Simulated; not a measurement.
**The Bi2Se3 quintuple layer monolayer under a gate**

Aim: charge, voltage and capacitance of the Bi2Se3 quintuple layer monolayer in a field-effect set-up.

Main program and level: unnamed code; plane-wave DFT, PBE-D3(BJ), built-in PAW.

**1. Starting point**

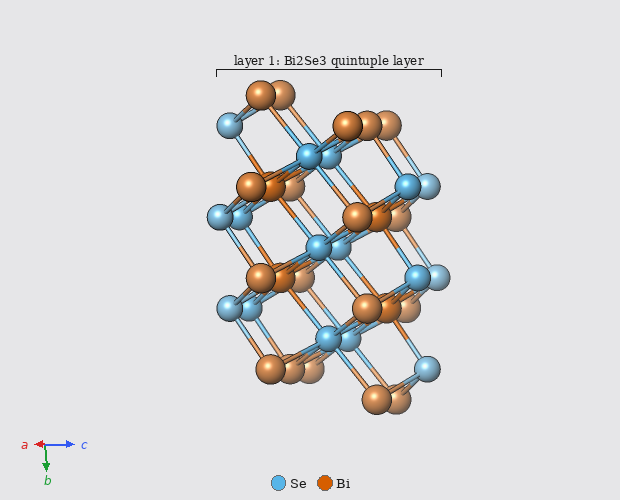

The starting structure, seen from the side, with the c axis across the page (selenium blue, bismuth orange). 1×2×1 cells are drawn. Some periodic images of atoms are drawn too.

The cell holds 5 atoms: 3 Se and 2 Bi. Cell: a = 4.190 Å, b = 4.190 Å, c = 45.400 Å, α = 90.0°, β = 90.0°, γ = 120.0°. Vacuum lies along c.

**2. Relaxing the slab**

The starting cell is a guess, so the in-plane lattice and the atoms are relaxed first, with the slab cut off from its images along the normal.

input.yaml reads:

```yaml
crystal:
  lattice:
    - [4.19, 0.0, 0.0]
    - [-2.095, 3.6286464419, 0.0]
    - [0.0, 0.0, 45.4000000022]
  atoms:
    - { symbol: Se, position: [0.3333333333, 0.6666666667, 0.4207048458] }
    - { symbol: Bi, position: [0.6666666667, 0.3333333333, 0.4570484581] }
    - { symbol: Se, position: [0.0, 0.0, 0.5] }
    - { symbol: Bi, position: [0.3333333333, 0.6666666667, 0.5429515419] }
    - { symbol: Se, position: [0.6666666667, 0.3333333333, 0.5792951542] }
  periodic: [true, true, false]
kpoints:
  mp_grid: { grid: [12, 12, 1] }
hamiltonian:
  xc: pbe
  dispersion: d3bj
scf:
  occupations: { method: fermi_dirac, width: 0.05 }
  convergence: { dr2_threshold: 1.0e-09 }
relax:
  f_tol: 0.004
  max_steps: 90
  cell: {}
output:
  write_potential: true
  write_density: true
  volumetric_format: npy
```

Launch:

```console
$ dft run input.yaml --threads 4 --pin off --max-ram 16384MiB --backend cpu --events-out ev --progress --plain --runs-dir out
```

Numbers of over 12 decimals in the logs are rounded to 6 here.

Log:

```text
Warning: relax.cell: scf.convergence.dr2_threshold = 1e-9 eV is looser than the 1.69010275792e-10 eV advised for a relaxation that steers and ends on the stress (1e-10 eV for each atom of the cell: 5, times the square of relax.cell.stress_2d_tol = 0.05 N/m over 17.2 Å (the atoms' height at the walk's start and 5 Å past either face), 2.907e-2 GPa, over a crystal's default 0.05). What an SCF threshold leaves in a stress goes as its square root, and in the free energy as the threshold itself, and one threshold admits the most on a small cell: [figures from the program's tests cut] Set scf.convergence.dr2_threshold to 1.69010275792e-10 eV or tighter. [rest of the remark cut]
Engine: dft, aarch64-unknown-linux-gnu
Pseudopotentials: kind: paw
Pseudopotential: Se, paw, valence charge 16, recommended cutoff 420 eV (normal), Se.paw
Pseudopotential: Bi, paw, valence charge 15, recommended cutoff 420 eV (normal), Bi.paw
Functional definition: PBE
  parameter kappa = 0.804
  parameter beta = 0.066725
  exchange = pbe_x(kappa = kappa, mu = beta*pi^2/3)
  correlation = pbe_c(beta = beta)
Crystal: 5 atoms, lattice volume = 690.263 Å³
Basis set: ecut = 420 eV, 13285 PW (Γ), exchange–correlation on 60×60×640 points (8 copies of the dense FFT grid, shifted against one another)
Bands: 47, of which v1, the nominal top of the filled ones, is band 39 counted from 1 (38 counted from 0)
Symmetry: 12 space group operations
Space group: P-3m1 (ITA 164), of the structure as read, at distance tolerance 8.8e-5 Å
k-points: 19 of 144
Non-local potential: Se, projectors of the file, l = 0: 2, l = 1: 2, l = 2: 3, l = 3: 1
Non-local potential: Bi, projectors of the file, l = 0: 2, l = 1: 2, l = 2: 2, l = 3: 2
PAW form: soft (Blöchl's): semilocal exchange-correlation on the pseudo side does not see the compensation charge
PAW one-centre angular grid: Se, 590 points (default); XC on 64 Gauss nodes
PAW one-centre angular grid: Bi, 590 points (default); XC on 64 Gauss nodes
Initial density: superposition of atomic densities (neutral atoms: chi_scale 0, normalization atom), corrected by the library's trained network
Initial wavefunctions: pseudopotential atomic-orbital guess
Functional: x = pbe(κ = 0.804, μ = 0.219515), c = pbe(β = 0.066725)
SCF iter   1: F=—  HF=-41203.750914 eV  |F-HF|=—  |Δ(HF+E_count)|=         —  Δρ=5.71e-4  dr2=3.68e-3  ethr=1.77e-3  ⟨swp⟩=18.8  Hψ=5577  notcnv=0  defer=4
preconditioner: auto → Resta (q_TF=auto, 1.897 Å⁻¹)  ε∞=1.7  [insulator: Δε(μ)=0.983 eV  Ē_g=8.976 eV  σ=0.050 eV  W_gap=1.00  n_scr=92 (ndim 8)  ℏωp=7.5 eV  f_vac=0.765  D(μ)=0.00/eV (n_scr^D=0)  ε∞_Penn≈1.7  vacuum switching on, ρ_ref=5.8e-3 e/Å³]
SCF iter   2: F=—  HF=-41203.753310 eV  |F-HF|=—  |Δ(HF+E_count)|=   2.40e-3  Δρ=3.25e-4  dr2=3.78e-3  ethr=4.72e-6  ⟨swp⟩=4.7  Hψ=2576  notcnv=0  defer=29
SCF iter   3: F=—  HF=-41203.753507 eV  |F-HF|=—  |Δ(HF+E_count)|=   1.96e-4  Δρ=2.83e-4  dr2=3.69e-3  ethr=4.72e-6  ⟨swp⟩=2.0  Hψ=1014  notcnv=0  defer=29
SCF iter   4: F=—  HF=-41203.753280 eV  |F-HF|=—  |Δ(HF+E_count)|=   2.26e-4  Δρ=9.81e-5  dr2=1.42e-4  ethr=4.72e-6  ⟨swp⟩=1.3  Hψ=884  notcnv=0  defer=29
SCF iter   5: F=—  HF=-41203.753371 eV  |F-HF|=—  |Δ(HF+E_count)|=   9.06e-5  Δρ=2.65e-5  dr2=9.44e-6  ethr=1.82e-7  ⟨swp⟩=3.0  Hψ=1230  notcnv=0  defer=29
SCF iter   6: F=—  HF=-41203.753379 eV  |F-HF|=—  |Δ(HF+E_count)|=   7.56e-6  Δρ=8.86e-6  dr2=6.64e-7  ethr=1.21e-8  ⟨swp⟩=3.1  Hψ=1406  notcnv=0  defer=29
SCF iter   7: F=—  HF=-41203.753151 eV  |F-HF|=—  |Δ(HF+E_count)|=   2.28e-4  Δρ=3.29e-6  dr2=1.35e-7  ethr=8.51e-10  ⟨swp⟩=3.1  Hψ=1579  notcnv=0  defer=29
SCF iter   8: F=—  HF=-41203.753151 eV  |F-HF|=—  |Δ(HF+E_count)|=   5.28e-8  Δρ=7.76e-7  dr2=4.48e-9  ethr=1.73e-10  ⟨swp⟩=3.2  Hψ=1781  notcnv=0  defer=29
SCF iter   9: F=-41203.753151 eV  HF=-41203.753151 eV  |F-HF|=1.44e-9  |Δ(HF+E_count)|=   2.09e-8  Δρ=2.33e-7  dr2=3.85e-10  ethr=1.28e-12  ⟨swp⟩=12.6  Hψ=7185  notcnv=0
SCF 1 converged in 9 iterations: F = -41203.753151 eV  dr2 = 3.85e-10
  greatest PAW one-centre occupation: 1.000 electrons in one spin orbital (limit 2), on the Se atom at site 4 (counted from 0), in its partial waves of l = 2
relax step   1: F+E_penalty+E_count = -41203.75315095 eV  Δ(F+E_penalty+E_count) = +0.000e0 eV  max|allowed force component| = 6.557e-1 eV/Å  Δτ_max = 0.0000 Å  P = -2.981 N/m  Ω = 690.263 Å³  fix = [c, alpha, beta]  reactions: c -0.000 N/m  (9 SCF iters, accepted)
Crystal: 5 atoms, lattice volume = 677.643 Å³
Basis set: ecut = 420 eV, 13069 PW (Γ), exchange–correlation on 60×60×640 points (8 copies of the dense FFT grid, shifted against one another)
Initial density: handed on by an earlier stage of this run
Initial wavefunctions: those handed on with the density
iter 1 solved again at ethr=1.10e-4 eV; its pass at ethr=3.10e-3 eV (dr2=8.62e-2 eV) is discarded
SCF iter   1: F=—  HF=-41203.812012 eV  |F-HF|=—  |Δ(HF+E_count)|=         —  Δρ=2.27e-3  dr2=8.76e-2  ethr=1.10e-4  ⟨swp⟩=3.4  Hψ=4972  notcnv=0
preconditioner: auto → Resta (q_TF=auto, 1.903 Å⁻¹)  ε∞=1.7  [insulator: Δε(μ)=0.758 eV  Ē_g=9.347 eV  σ=0.050 eV  W_gap=1.00  n_scr=92 (ndim 8)  ℏωp=7.5 eV  f_vac=0.773  D(μ)=0.00/eV (n_scr^D=0)  ε∞_Penn≈1.7  vacuum switching on, ρ_ref=6.3e-3 e/Å³]
SCF iter   2: F=—  HF=-41203.816480 eV  |F-HF|=—  |Δ(HF+E_count)|=   4.47e-3  Δρ=1.88e-3  dr2=1.50e-1  ethr=1.10e-4  ⟨swp⟩=5.1  Hψ=1815  notcnv=0
SCF iter   3: F=—  HF=-41203.799419 eV  |F-HF|=—  |Δ(HF+E_count)|=   1.71e-2  Δρ=9.85e-4  dr2=1.07e-2  ethr=1.10e-4  ⟨swp⟩=3.7  Hψ=1329  notcnv=0  defer=1
SCF iter   4: F=—  HF=-41203.798596 eV  |F-HF|=—  |Δ(HF+E_count)|=   8.23e-4  Δρ=3.05e-4  dr2=7.20e-4  ethr=1.37e-5  ⟨swp⟩=2.5  Hψ=1376  notcnv=0  defer=4
SCF iter   5: F=—  HF=-41203.798651 eV  |F-HF|=—  |Δ(HF+E_count)|=   5.53e-5  Δρ=9.55e-5  dr2=3.81e-5  ethr=9.22e-7  ⟨swp⟩=2.9  Hψ=1589  notcnv=0  defer=4
SCF iter   6: F=—  HF=-41203.798654 eV  |F-HF|=—  |Δ(HF+E_count)|=   2.28e-6  Δρ=2.40e-5  dr2=3.32e-6  ethr=4.89e-8  ⟨swp⟩=3.0  Hψ=1589  notcnv=0  defer=4
SCF iter   7: F=—  HF=-41203.798428 eV  |F-HF|=—  |Δ(HF+E_count)|=   2.26e-4  Δρ=4.51e-6  dr2=1.27e-7  ethr=4.26e-9  ⟨swp⟩=3.2  Hψ=1513  notcnv=0  defer=4
SCF iter   8: F=—  HF=-41203.798428 eV  |F-HF|=—  |Δ(HF+E_count)|=   1.69e-7  Δρ=1.93e-6  dr2=4.52e-8  ethr=1.63e-10  ⟨swp⟩=2.9  Hψ=1847  notcnv=0  defer=4
SCF iter   9: F=—  HF=-41203.798428 eV  |F-HF|=—  |Δ(HF+E_count)|=   2.12e-8  Δρ=4.47e-7  dr2=1.34e-9  ethr=5.80e-11  ⟨swp⟩=4.0  Hψ=1881  notcnv=0  defer=4
[...]
SCF iter   2: F=—  HF=-41203.854407 eV  |F-HF|=—  |Δ(HF+E_count)|=   2.33e-3  Δρ=1.11e-3  dr2=5.57e-2  ethr=3.28e-5  ⟨swp⟩=4.1  Hψ=1637  notcnv=0
SCF iter   3: F=—  HF=-41203.848342 eV  |F-HF|=—  |Δ(HF+E_count)|=   6.07e-3  Δρ=5.07e-4  dr2=1.58e-3  ethr=3.28e-5  ⟨swp⟩=3.0  Hψ=1250  notcnv=0
SCF iter   4: F=—  HF=-41203.848192 eV  |F-HF|=—  |Δ(HF+E_count)|=   1.50e-4  Δρ=1.17e-4  dr2=7.13e-5  ethr=2.03e-6  ⟨swp⟩=3.3  Hψ=1637  notcnv=0
SCF iter   5: F=—  HF=-41203.848214 eV  |F-HF|=—  |Δ(HF+E_count)|=   2.14e-5  Δρ=4.30e-5  dr2=8.75e-6  ethr=9.15e-8  ⟨swp⟩=2.8  Hψ=1846  notcnv=0
SCF iter   6: F=—  HF=-41203.848219 eV  |F-HF|=—  |Δ(HF+E_count)|=   5.70e-6  Δρ=1.04e-5  dr2=7.29e-7  ethr=1.12e-8  ⟨swp⟩=2.8  Hψ=1338  notcnv=0
SCF iter   7: F=—  HF=-41203.847993 eV  |F-HF|=—  |Δ(HF+E_count)|=   2.27e-4  Δρ=2.64e-6  dr2=4.95e-8  ethr=9.35e-10  ⟨swp⟩=2.9  Hψ=1457  notcnv=0
SCF iter   8: F=—  HF=-41203.847993 eV  |F-HF|=—  |Δ(HF+E_count)|=   5.77e-8  Δρ=1.12e-6  dr2=6.48e-9  ethr=6.35e-11  ⟨swp⟩=3.1  Hψ=1836  notcnv=0
SCF iter   9: F=-41203.847993 eV  HF=-41203.847993 eV  |F-HF|=9.82e-10  |Δ(HF+E_count)|=   2.50e-8  Δρ=2.07e-7  dr2=2.87e-10  ethr=1.28e-12  ⟨swp⟩=12.3  Hψ=6769  notcnv=0
SCF 3 converged in 9 iterations: F = -41203.847993 eV  dr2 = 2.87e-10
relax step   3: F+E_penalty+E_count = -41203.84799268 eV  Δ(F+E_penalty+E_count) = -4.956e-2 eV  max|allowed force component| = 8.734e-3 eV/Å  Δτ_max = 0.0973 Å  P = -0.456 N/m  Ω = 675.379 Å³  energy of the carried Pulay correction = +4.176e-4 eV  fix = [c, alpha, beta]  reactions: c -0.000 N/m  (9 SCF iters, accepted)
[...]
relax step   4: F+E_penalty+E_count = -41203.84989435 eV  Δ(F+E_penalty+E_count) = -1.902e-3 eV  max|allowed force component| = 6.914e-3 eV/Å  Δτ_max = 0.0114 Å  P = -0.154 N/m  Ω = 670.736 Å³  energy of the carried Pulay correction = +5.497e-4 eV  fix = [c, alpha, beta]  reactions: c -0.000 N/m  (7 SCF iters, accepted)
[...]
relax step   5: F+E_penalty+E_count = -41203.85014262 eV  Δ(F+E_penalty+E_count) = -2.483e-4 eV  max|allowed force component| = 1.092e-3 eV/Å  Δτ_max = 0.0033 Å  P = -0.009 N/m  Ω = 668.833 Å³  energy of the carried Pulay correction = +6.042e-4 eV  fix = [c, alpha, beta]  reactions: c -0.000 N/m  (7 SCF iters, accepted)
Initial wavefunctions: pseudopotential atomic-orbital guess (no wavefunctions were taken with the density)
iter 1 solved again at ethr=5.95e-7 eV; its pass at ethr=3.10e-3 eV (dr2=4.64e-4 eV) is discarded
SCF iter   1: F=—  HF=-41203.849442 eV  |F-HF|=—  |Δ(HF+E_count)|=         —  Δρ=1.62e-5  dr2=3.43e-7  ethr=5.95e-7  ⟨swp⟩=5.5  Hψ=8641  notcnv=0
eigensolver tolerance schedule: the retry pair's looser diagonalisation over-reported the residual by 1353.04 of it (diagonalisation noise at 0.35 of the residual, at the tolerance the schedule requests for it); recorded, not acted on — ethr = c·dr2/N_el stays at c = 1.0e-1
preconditioner: auto → Resta (q_TF=auto, 1.907 Å⁻¹)  ε∞=1.7  [insulator: Δε(μ)=0.943 eV  Ē_g=9.236 eV  σ=0.050 eV  W_gap=1.00  n_scr=92 (ndim 8)  ℏωp=7.6 eV  f_vac=0.768  D(μ)=0.00/eV (n_scr^D=0)  ε∞_Penn≈1.7  vacuum switching on, ρ_ref=6.2e-3 e/Å³]
SCF iter   2: F=—  HF=-41203.849497 eV  |F-HF|=—  |Δ(HF+E_count)|=   5.57e-5  Δρ=7.72e-6  dr2=9.30e-8  ethr=4.39e-10  ⟨swp⟩=5.2  Hψ=2927  notcnv=0
SCF iter   3: F=—  HF=-41203.849497 eV  |F-HF|=—  |Δ(HF+E_count)|=   1.24e-7  Δρ=2.94e-6  dr2=3.72e-7  ethr=1.19e-10  ⟨swp⟩=2.8  Hψ=1744  notcnv=0  recentre
SCF iter   4: F=—  HF=-41203.849497 eV  |F-HF|=—  |Δ(HF+E_count)|=   3.68e-8  Δρ=1.57e-6  dr2=1.41e-8  ethr=1.19e-10  ⟨swp⟩=2.9  Hψ=1390  notcnv=0
SCF iter   5: F=-41203.849497 eV  HF=-41203.849497 eV  |F-HF|=1.06e-9  |Δ(HF+E_count)|=   1.54e-9  Δρ=7.19e-7  dr2=8.18e-10  ethr=1.28e-12  ⟨swp⟩=15.5  Hψ=7781  notcnv=0
SCF 6 converged in 5 iterations: F = -41203.849497 eV  dr2 = 8.18e-10
relax step   6: F+E_penalty+E_count = -41203.84949729 eV  Δ(F+E_penalty+E_count) = +6.453e-4 eV  max|allowed force component| = 9.931e-4 eV/Å  Δτ_max = 0.0000 Å  P = -0.007 N/m  Ω = 668.833 Å³  fix = [c, alpha, beta]  reactions: c -0.000 N/m  stress off target by 6.97e-3 N/m on what of the cell is left free  SCF on the basis re-selected at this cell (its energy is not comparable with the rows above)  (5 SCF iters)
basis re-selected at this cell: Δ(F+E_penalty+E_count) = +6.453e-4 eV, ΔP = +0.002 N/m vs the last step (what re-selecting the basis moved, of the pressure what is left beyond the Pulay correction that the steps carried, after the strain that the cell walked since its last selection, with what the two solves' SCF thresholds leave and, on support functions, any second-order correction that the steps lacked; it is no m [...]
WARN: The output density's exchange-correlation potential varies sharply where the density is thin. Do not read a vacuum level from v_tot or v_xc, or from such a field of the output density. On a cell that repeats whose density bears no net charge and no dipole along the vacuum's axis use v_es (v_loc + v_h of the components); under efield.dipole_correction with no amplitude use v_es + v_field, which holds any externa [...]
SCF converged after 5 iterations
Free energy (F): -41203.849497 eV
Harris-Foulkes:  -41203.849497 eV  (|F-HF|=1.06e-9)
Internal energy: -41203.849491 eV  (E = F + TS)
E sigma→0 (E₀):  -41203.849494 eV
Entropy (-TS):   -0.000006 eV (-0.001 meV/atom)
Fermi energy:    -5.389243 eV
--- Per-component energies (eV) ---
  E_band       = -2462.319136
  E_kinetic    = 956.969774
  E_local      = -322819.799610  (includes V_loc(G=0)·N_el)
  E_nonlocal   = -663.350615
  E_hartree    = 160281.235712
  E_xc         = -616.426538
  E_vxc        = -584.026855  (∫ρ·V_xc dr)
  E_paw        = -27059.083795  (= ΣΔE_a)
  E_vpaw       = 85.414147  (= ΣTr[D̂ρ^β])
  E_aug_tail   = -0.002637  (compensation charges beyond the density's cutoff)
  E_ewald      = 148718.202096
  E_disp       = -1.593879  (pairwise vdW)
  E_smearing   = -0.000006  (= −TS)
  E_closure    = 0.000000  (closes the sum)
  Σ components = -41203.849497   (vs F -41203.849497, Δ=0.00e0)
--- Forces (eV/Å), atoms counted from 1 ---
  atom   1  Se     0.00000000    -0.00000000     0.00010158
  atom   2  Bi    -0.00000000     0.00000000    -0.00099310
  atom   3  Se     0.00000000     0.00000000     0.00000000
  atom   4  Bi     0.00000000    -0.00000000     0.00099310
  atom   5  Se     0.00000000     0.00000000    -0.00010158
  max |Σ_I F_I| component: 2.31e-18 eV/Å
--- 2D stress c σ (N/m, compression-positive) ---
       -0.006971      -0.000000       0.000000
       -0.000000      -0.006971      -0.000000
        0.000000      -0.000000      -0.000000
  P = ½ c Tr σ = -0.0070 N/m
--- Band table (eV; the first three rows and the last of 19) ---
  k-point 0: bands = [... 35 lower, -6.6842, -6.5792, -6.5792, -6.2997, -4.9975, -3.7494, -3.7494, -3.2412, ... 4 higher]
  k-point 1: bands = [... 35 lower, -7.0251, -6.5437, -6.3462, -5.9964, -4.5628, -3.9946, -3.6369, -3.0261, ... 4 higher]
  k-point 2: bands = [... 35 lower, -7.2417, -6.5330, -6.2744, -6.0087, -4.2707, -3.4766, -3.3966, -3.0632, ... 4 higher]
  k-point 18: bands = [... 35 lower, -8.2294, -7.2684, -6.3458, -6.3458, -3.6362, -2.8336, -2.8336, -1.5756, ... 4 higher]
  the weakly bound empty levels are not read free of the cell's end (no_gap_told)
--- Relaxed structure (5 steps of the walk, 5 accepted, 1 SCFs on fresh bases) ---
  F+E_penalty+E_count = -41203.84949729 eV   max|allowed force component| = 9.931e-4 eV/Å   (the final SCF, on the basis selected at the relaxed cell)
  cell:  # Å, volume = 668.8327 Å³
    - [4.124445, 0, 0]
    - [-2.062222, 3.571874, 0]
    - [0, 0, 45.4000000022]
  atoms:
    - { symbol: Se, position: [0.333333, 0.666667, 0.422527] }
    - { symbol: Bi, position: [0.666667, 0.333333, 0.457320] }
    - { symbol: Se, position: [0, 0, 0.5] }
    - { symbol: Bi, position: [0.333333, 0.666667, 0.542680] }
    - { symbol: Se, position: [0.666667, 0.333333, 0.577473] }
```

Wall time 95 s (4 threads of Arm Neoverse N1, shared host); peak memory 1.5 GiB.

Step by step:

```tsv
step	energy less that of the first step (eV)	largest force component (eV/Å)	volume (Å³)
1	0.0000	0.6557	690.26
2	-0.0453	0.5673	677.64
3	-0.0948	0.0087	675.38
4	-0.0967	0.0069	670.74
5	-0.0970	0.0011	668.83
6*	-0.0963	0.0010	668.83
```

Relaxation steps marked * repeat the geometry before them on a plane-wave basis chosen anew for their cell, so energy and pressure can jump there.

The run keeps the 12 symmetry operations that it works with, so distortions that break them were not tested.

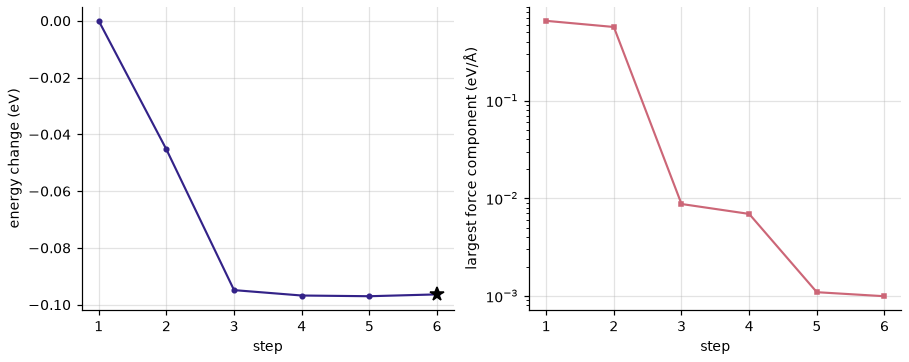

Energy and largest force along the relaxation. Stars mark steps on a basis chosen anew.

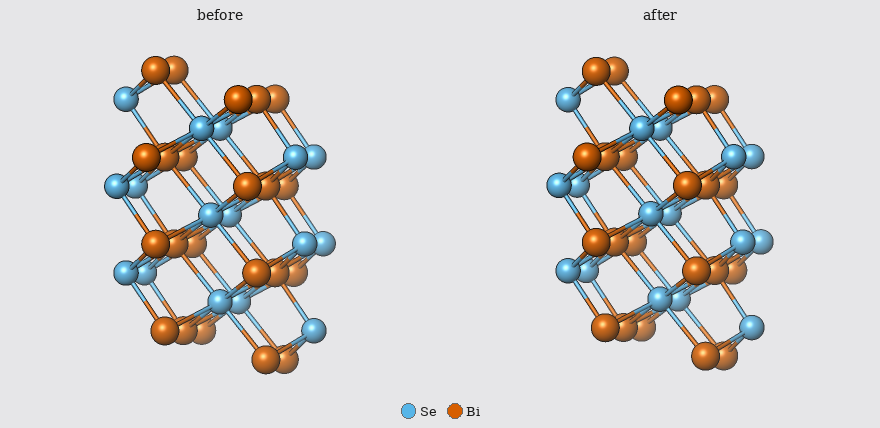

The structure before and after the relaxation, drawn at the same scale.

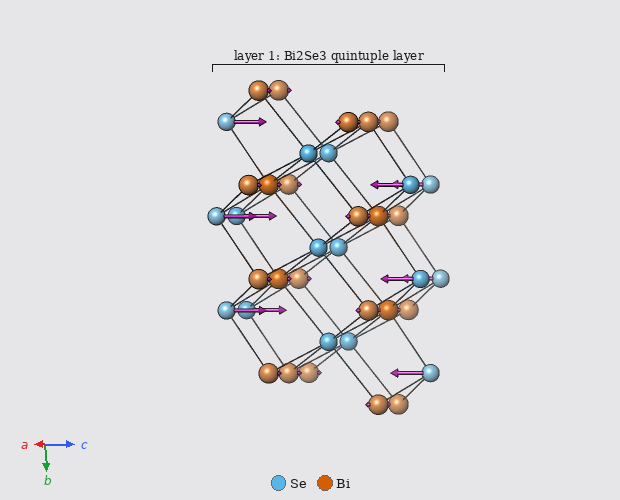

Displacements in the relaxation, exaggerated, measured against the changing cell; the longest in the cell stands for 0.08 Å. 1×2×1 cells are drawn. Some periodic images of atoms are drawn too.

```tsv
cell as run	before	after	change
a (Å)	4.190	4.124	-1.6 %
b (Å)	4.190	4.124	-1.6 %
```

The atoms that moved most (Å, along periodic axes as changes of fractional coordinates times the final cell, across vacuum about the mean position):

```tsv
atom	dx	dy	dz	length
Se5	0.000	0.000	-0.083	0.083
Se1	0.000	0.000	0.083	0.083
Bi4	0.000	0.000	-0.012	0.012
Bi2	0.000	0.000	0.012	0.012
```

Final coordinates:

```xyz
5
Lattice="4.1244 0.0000 0.0000 -2.0622 3.5719 0.0000 0.0000 0.0000 45.4000" Properties=species:S:1:pos:R:3
Se    0.0000    2.3812   19.1827
Bi    2.0622    1.1906   20.7623
Se    0.0000    0.0000   22.7000
Bi    0.0000    2.3812   24.6377
Se    2.0622    1.1906   26.2173
```

The lattice constant a goes from 4.190 to 4.124 Å.

(Part 1 of 3 ends here.)

[Logs are printed without paths, hosts, clocks, repeated set-up lines and the standing remarks that a program may print on its own settings, such as how far it seeks lower states.]

[Hosts, paths, dates, database ids (printed as entryN), source tags and the programs' standing remarks are cut or masked in the printed files.]

[Maps of the electrostatic potential energy from the program leave out the sawtooth potential of an applied field or a dipole correction, so their vacuum need not be flat; planar profiles and work functions include it.]
